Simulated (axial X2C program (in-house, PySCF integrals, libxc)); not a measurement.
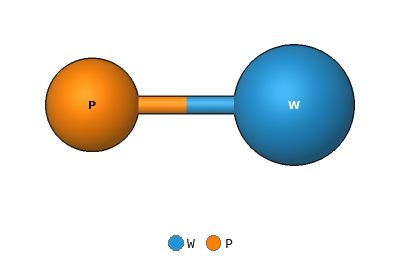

Figure 1. The molecule at the reference distance of 2.124 Å.

Run report: WP, relativistic diatomic calculation

System: WP, single determinant with Ω = 3/2 (not the lowest found). The distance is the PBE0 minimum at charge 0.
Method: expectation values, HF and Kohn-Sham, two-component X2C with atomic mean-field Coulomb and Gaunt terms, W dyall-cv3z, P dyall-v3z (cores contracted) (axial X2C program (in-house, PySCF integrals, libxc)).

Input:
```
{"zs": [74, 15], "q": 0, "bas": ["dyall-cv3z", "dyall-v3z"], "r0": 2.22, "levels": ["PBE0", "HF", "r2SCAN", "LDA", "BP86"], "nst": 3}
```

The line is the task of a batch: nuclear charges, charge, bases, the levels to run, a first guess of the distance and further settings. This report covers the levels named above. The log is that of the reference distance, started from orbitals converged before.

The run was one of a batch that the task file lists, launched with:
```bash
python <driver script> task.json out
```

Output:
```
two-component X2C + atomic mean field  PBE0
basis functions 231  fitting functions 1184  grid points 5080
iter        total energy     max residual
   1     -16484.263004968     2.86e-05
   2     -16484.263005022     4.47e-05
   3     -16484.263005047     2.35e-05
   4     -16484.263005115     1.33e-05
   5     -16484.263005153     1.05e-05
   6     -16484.263005161     4.94e-06
   7     -16484.263005163     2.82e-06
   8     -16484.263005164     6.29e-07
converged
one-electron -23157.10810574  Coulomb 6761.91915617  exact exchange -86.46047085  xc functional -265.10633074  nuclear repulsion 276.54741249  atomic mean-field constant -14.05466650
```

Expectation values by level of theory:

```csv
quantity,PBE0,HF,r2SCAN,LDA,BP86
effective field for an electron dipole moment (GV/cm),1.41,−94.5,−0.182,1.33,0.804
field gradient at the first nucleus (a.u.),−5.66,−4.93,−6.00,−5.77,−5.82
field gradient at the second nucleus (a.u.),−1.24,−1.75,−1.16,−1.17,−1.14
"A∥/gI, first nucleus (MHz)",804,285,585,887,853
"A∥/gI, second nucleus (MHz)",−16.1,−12.0,0.274,2.50,−1.19
```

Each column comes from one determinant, in a basis with contracted cores. The levels disagree widely: the effective field runs from −94.5 to 1.41 GV/cm, A∥/gI at the first nucleus runs from 285 to 887 MHz and A∥/gI at the second nucleus runs from −16.1 to 2.50 MHz. They may not all have settled in the same state, and these values aren't reliable properties of the molecule.

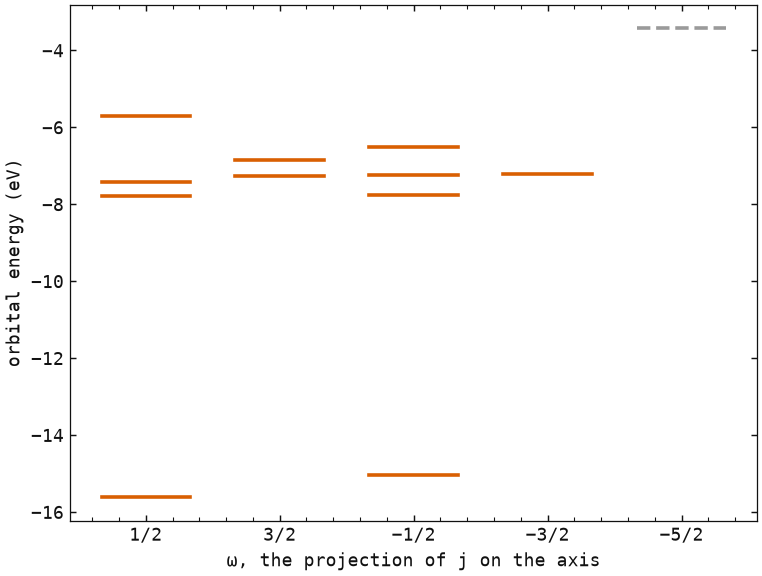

Figure 2. Orbital energies (PBE0) near the frontier at 2.12 Å, filled (solid) and empty (dashed). The highest filled spinor (1/2; 52 % W s, 37 % W d) lies at −5.70 eV, the lowest empty one (−5/2; 99 % W d) at −3.42 eV.

Summary:

- outcome: converged; the levels of theory disagree widely
- hardware: 1 thread of Arm Neoverse N1, 54 GiB of memory available, shared host
- wall time: 14 s
- peak memory: 0.43 GiB
